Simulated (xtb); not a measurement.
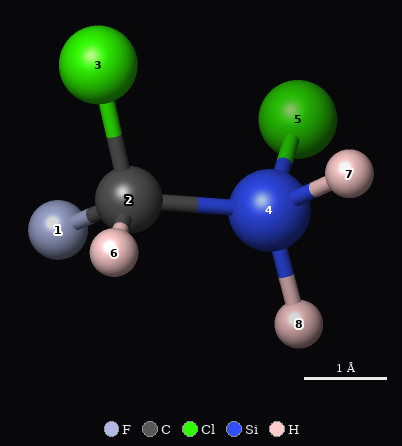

*The structure (ball-and-stick view, seen at a tilt; atoms are numbered from 1 in the order of the input).*

Bond lengths as drawn: Cl–Si 2.05 Å, C–Cl 1.78 Å, C–F 1.36 Å, C–H 1.09 Å, C–Si 1.83 Å and H–Si 1.49 Å.

Property calculation of CH3Cl2FSi

System: CH3Cl2FSi.
Method: GFN1-xTB, ALPB solvent benzaldehyde (xtb 6.7.1).

The geometry comes from this level: RDKit embedding + MMFF94.

**Input file**
```python
from pathlib import Path
import subprocess as sp
from rdkit import Chem
from rdkit.Chem import AllChem

smiles = "FC(Cl)[SiH2]Cl"
molecule = Chem.AddHs(Chem.MolFromSmiles(smiles))
params = AllChem.ETKDGv3()
params.randomSeed = 895
AllChem.EmbedMolecule(molecule, params)
AllChem.MMFFOptimizeMolecule(molecule)
Path("mol.xyz").write_text(Chem.MolToXYZBlock(molecule))

cmd = ["xtb", "mol.xyz", "--fod", "--norestart", "--cma", "--gfn", "1", "--alpb", "benzaldehyde", "-P", "1"]
with open("xtb.out", "w") as log:
    sp.run(cmd, stdout=log, stderr=sp.DEVNULL)
print(open("xtb.out").read())
```

**File mol.xyz**
```
8

F     -1.490572   -0.078059   -1.198773
C     -0.972546    0.024097    0.057443
Cl    -1.374670    1.625269    0.712828
Si     0.843090   -0.237858    0.030016
Cl     1.818206    1.068866   -1.217587
H     -1.479977   -0.718125    0.679189
H      1.458090   -0.078261    1.377931
H      1.198379   -1.605929   -0.441047
```

Launched with:
```bash
python job.py
```

**Log**
```
* xtb version 6.7.1
   ID    Z sym.   atoms
    1    9 F      1
    2    6 C      2
    3   17 Cl     3, 5
    4   14 Si     4
    5    1 H      6-8

           -------------------------------------------------
          |                Calculation Setup                |
           -------------------------------------------------

          program call               : xtb mol.xyz --fod --norestart --cma --gfn 1 --alpb benzaldehyde -P 1
          coordinate file            : mol.xyz
          omp threads                :                     1

           -------------------------------------------------
          |                 G F N 1 - x T B                 |
           -------------------------------------------------

      * Hamiltonian:
        H0-scaling (s, p, d)           1.850000    2.250000    2.000000
        zeta-weighting                 0.000000
      * Dispersion:
        s8                             2.400000
        a1                             0.630000
        a2                             5.000000
        s9                             0.000000
      * Repulsion:
        kExp                           1.500000
        rExp                           1.000000
      * Coulomb:
        alpha                          2.000000
        third order                    atomic
        anisotropic                    false
      * Halogen bond correction:
        rad-scale                      1.300000
        damping                        0.440000

      * Solvation model:               ALPB
        Solvent                        benzaldehyde
        Parameter file                 internal GFN1-xTB/ALPB
        Dielectric constant                1.8220E+01
        Reference state                gsolv [1 M gas/solution]
        Free energy shift                  6.6479E-03 Eh       4.1716E+00 kcal/mol
        Temperature                        2.9815E+02 K
        Density                            1.0400E+00 kg/L
        Solvent mass                       1.0612E+02 g/mol
        Interaction kernel             P16
        Born radius scaling (c1)           1.8347E+00
        Born radii integrator          GBOBC
        Born offset                        0.0000E+00 a0       0.0000E+00 AA
        H-bond correction              true
        Ion screening                  false
        Surface tension                    1.0000E-05 Eh       1.5569E+01 dyn/cm
        Grid points                               230 per atom

          ...................................................
          :                      SETUP                      :
          :.................................................:
          :  # basis functions                  44          :
          :  # atomic orbitals                  41          :
          :  # shells                           19          :
          :  # electrons                        32          :
          :  # halogen bonds                     0          :
          :  max. iterations                   250          :
          :  Hamiltonian                  GFN1-xTB          :
          :  restarted?                      false          :
          :  GBSA solvation                   true          :
          :  PC potential                    false          :
          :  electronic temp.         5000.0000000     K    :
          :  accuracy                    1.0000000          :
          :  -> integral cutoff          0.2500000E+02      :
          :  -> integral neglect         0.1000000E-07      :
          :  -> SCF convergence          0.1000000E-05 Eh   :
          :  -> wf. convergence          0.2000000E-04 e    :
          :  Broyden damping             0.4000000          :
          :  net charge                          0          :
          :  unpaired electrons                  0          :
          ...................................................

 iter      E             dE          RMSdq      gap      omega  full diag
   1    -19.3417477 -0.193417E+02  0.612E+00    5.92       0.0  T
   2    -19.3718478 -0.301002E-01  0.371E+00    5.98       1.0  T
   3    -19.3725649 -0.717092E-03  0.807E-01    5.93       1.0  T
   4    -19.3730721 -0.507165E-03  0.161E-01    5.94       1.0  T
   5    -19.3731174 -0.453502E-04  0.382E-02    5.94       1.0  T
   6    -19.3731210 -0.353681E-05  0.203E-03    5.94      17.4  T
   7    -19.3731210 -0.117507E-07  0.115E-03    5.94      30.7  T
   8    -19.3731210 -0.450784E-08  0.320E-04    5.94     110.3  T
   9    -19.3731210 -0.909065E-09  0.582E-05    5.94     607.9  T
  10    -19.3731210 -0.996891E-11  0.272E-05    5.94    1301.1  T

   *** convergence criteria satisfied after 10 iterations ***

         #    Occupation            Energy/Eh            Energy/eV
      -------------------------------------------------------------
         1        2.0000           -0.9285138             -25.2661
       ...           ...                  ...                  ...
        10        2.0000           -0.5018176             -13.6552
        11        2.0000           -0.4988330             -13.5739
        12        2.0000           -0.4969596             -13.5230
        13        1.9999           -0.4841468             -13.1743
        14        1.9998           -0.4740404             -12.8993
        15        1.9997           -0.4661091             -12.6835
        16        1.9980           -0.4372934             -11.8994 (HOMO)
        17        0.0021           -0.2188856              -5.9562 (LUMO)
        18        0.0005           -0.1976717              -5.3789
        19        0.0001           -0.1711335              -4.6568
        20        0.0000           -0.1507738              -4.1028
        21        0.0000           -0.1028958              -2.7999
       ...           ...                  ...                  ...
        41                          1.3408905              36.4875
      -------------------------------------------------------------
                  HL-Gap            0.2184078 Eh            5.9432 eV
             Fermi-level           -0.3277675 Eh           -8.9190 eV

 SCC (total)                   0 d,  0 h,  0 min,  0.006 sec
 SCC setup                      ...        0 min,  0.000 sec (  2.811%)
 Dispersion                     ...        0 min,  0.000 sec (  0.411%)
 classical contributions        ...        0 min,  0.000 sec (  0.143%)
 integral evaluation            ...        0 min,  0.001 sec ( 24.205%)
 iterations                     ...        0 min,  0.002 sec ( 31.413%)
 molecular gradient             ...        0 min,  0.002 sec ( 39.847%)
 printout                       ...        0 min,  0.000 sec (  1.066%)

         :::::::::::::::::::::::::::::::::::::::::::::::::::::
         ::                     SUMMARY                     ::
         :::::::::::::::::::::::::::::::::::::::::::::::::::::
         :: total energy             -19.304294895612 Eh    ::
         :: total w/o Gsasa/hb       -19.300534423056 Eh    ::
         :: gradient norm              0.068841041152 Eh/a0 ::
         :: HOMO-LUMO gap              5.943179206763 eV    ::
         ::.................................................::
         :: SCC energy               -19.373120995398 Eh    ::
         :: -> electrostatic           0.023310279424 Eh    ::
         :: -> Gsolv                  -0.005942759788 Eh    ::
         ::    -> Gelec               -0.002182287231 Eh    ::
         ::    -> Gsasa               -0.010343009401 Eh    ::
         ::    -> Ghb                 -0.000065408853 Eh    ::
         ::    -> Gshift               0.006647945698 Eh    ::
         :: repulsion energy           0.072100707667 Eh    ::
         :: dispersion energy         -0.003274607882 Eh    ::
         :: halogen bond corr.         0.000000000000 Eh    ::
         :: add. restraining           0.000000000000 Eh    ::
         :: total charge              -0.000000000000 e     ::
         :::::::::::::::::::::::::::::::::::::::::::::::::::::

           -------------------------------------------------
          |                Property Printout                |
           -------------------------------------------------

    * Orbital Energies and Occupations

         #    Occupation            Energy/Eh            Energy/eV
      -------------------------------------------------------------
         1        2.0000           -0.9285138             -25.2661
       ...           ...                  ...                  ...
         4        2.0000           -0.6641871             -18.0735
         5        2.0000           -0.6269850             -17.0611
         6        2.0000           -0.5965421             -16.2327
         7        2.0000           -0.5823861             -15.8475
         8        2.0000           -0.5608359             -15.2611
         9        2.0000           -0.5143432             -13.9960
        10        2.0000           -0.5018176             -13.6552
        11        2.0000           -0.4988330             -13.5739
        12        2.0000           -0.4969596             -13.5230
        13        1.9999           -0.4841468             -13.1743
        14        1.9998           -0.4740404             -12.8993
        15        1.9997           -0.4661091             -12.6835
        16        1.9980           -0.4372934             -11.8994 (HOMO)
        17        0.0021           -0.2188856              -5.9562 (LUMO)
        18        0.0005           -0.1976717              -5.3789
        19        0.0001           -0.1711335              -4.6568
        20        0.0000           -0.1507738              -4.1028
        21        0.0000           -0.1028958              -2.7999
        22        0.0000           -0.0982564              -2.6737
        23        0.0000           -0.0819408              -2.2297
        24        0.0000           -0.0679937              -1.8502
        25        0.0000           -0.0619530              -1.6858
        26                         -0.0569625              -1.5500
        27                         -0.0555791              -1.5124
       ...                                ...                  ...
        41                          1.3408905              36.4875
      -------------------------------------------------------------
                  HL-Gap            0.2184078 Eh            5.9432 eV
             Fermi-level           -0.3277675 Eh           -8.9190 eV

  Mulliken/CM5 charges         n(s)   n(p)   n(d)
     1F    -0.27708 -0.30018   1.822  5.455  0.000
     2C     0.23392  0.24198   1.056  2.710  0.000
     3Cl   -0.12478 -0.12281   1.945  5.193 -0.013
     4Si    0.30362  0.05093   1.234  1.675  0.787
     5Cl   -0.07059 -0.02979   1.888  5.190 -0.008
     6H     0.04979  0.11325   0.950  0.000  0.000
     7H    -0.05928  0.02145   1.059  0.000  0.000
     8H    -0.05559  0.02516   1.056  0.000  0.000

NFOD :     0.0055

 Loewdin FODpop      n(s)   n(p)   n(d)
     1F     0.0003   0.000  0.000  0.000
     2C     0.0010   0.000  0.001  0.000
     3Cl    0.0019   0.000  0.001  0.000
     4Si    0.0014   0.000  0.001  0.001
     5Cl    0.0003   0.000  0.000  0.000
     6H     0.0003   0.000  0.000  0.000
     7H     0.0001   0.000  0.000  0.000
     8H     0.0001   0.000  0.000  0.000

Wiberg/Mayer (AO) data.
largest (>0.10) Wiberg bond orders for each atom

 ---------------------------------------------------------------------------
     #   Z sym  total        # sym  WBO       # sym  WBO       # sym  WBO
 ---------------------------------------------------------------------------
     1   9 F    1.039 --     2 C    0.898
     2   6 C    3.752 --     6 H    0.948     4 Si   0.937     3 Cl   0.904
                             1 F    0.898
     3  17 Cl   1.089 --     2 C    0.904     4 Si   0.121
     4  14 Si   4.468 --     5 Cl   1.458     2 C    0.937     7 H    0.927
                             8 H    0.924     3 Cl   0.121
     5  17 Cl   1.520 --     4 Si   1.458
     6   1 H    1.022 --     2 C    0.948
     7   1 H    0.991 --     4 Si   0.927
     8   1 H    0.991 --     4 Si   0.924
 ---------------------------------------------------------------------------

Topologies differ in total number of bonds
Writing topology from bond orders to xtbtopo.mol

 dipole moment from electron density (au)
     X       Y       Z
  -0.9025   0.5224   0.2158  total (Debye):    2.707

 cube_pthr     :   0.050
 cube_step     :   0.400
 cube_boundoffset     :   3.000
 non-zero P (%):   0.000   nmat:       0
 Grid Boundaries (x y z) :
   7.8478738099653063        6.1199458928795130        5.7124942285244291
  -4.4327309916636981       -7.5298963902593687       -6.2034247238549778
 Total # of points       32550
 writing fod.cub
 N    (numint) :  0.000
cpu  time for cube

           -------------------------------------------------
          | TOTAL ENERGY              -19.304294895612 Eh   |
          | GRADIENT NORM               0.068841041152 Eh/α |
          | HOMO-LUMO GAP               5.943179206763 eV   |
           -------------------------------------------------

------------------------------------------------------------------------
------------------------------------------------------------------------
 total:
 *  cpu-time:     0 d,  0 h,  0 min,  0.023 sec
 * ratio c/w:     1.000 speedup
 SCF:
 *  cpu-time:     0 d,  0 h,  0 min,  0.006 sec
 * ratio c/w:     1.000 speedup
```

**File fod**
```
0.00027433
    0.00100560
    0.00194291
    0.00138095
    0.00034963
    0.00027282
    0.00010492
    0.00013723
```

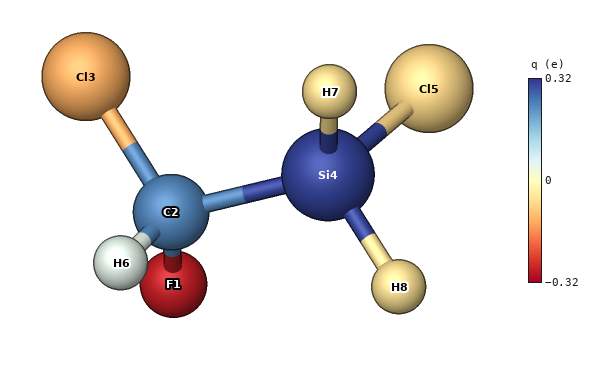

*Mulliken charges, as the colour of each atom (ball-and-stick view, seen at a tilt; atoms are numbered from 1 in the order of the input).*

By element: F −0.28, C +0.23, Cl −0.12 to −0.07, Si +0.30 and H −0.06 to +0.05 e.

**Key numbers**

- outcome: converged
- electrons treated: 32
- total energy: −19.304295 hartree
- dispersion energy: −0.003275 hartree
- solvation energy: −0.005943 hartree
- basis functions: 44
- HOMO: −11.90 eV
- LUMO: −5.96 eV
- dipole moment: 2.71 D
- hardware: 1 thread of AMD EPYC (Zen 5), 176 GiB of memory available, shared host
- peak memory: 0.081 GiB
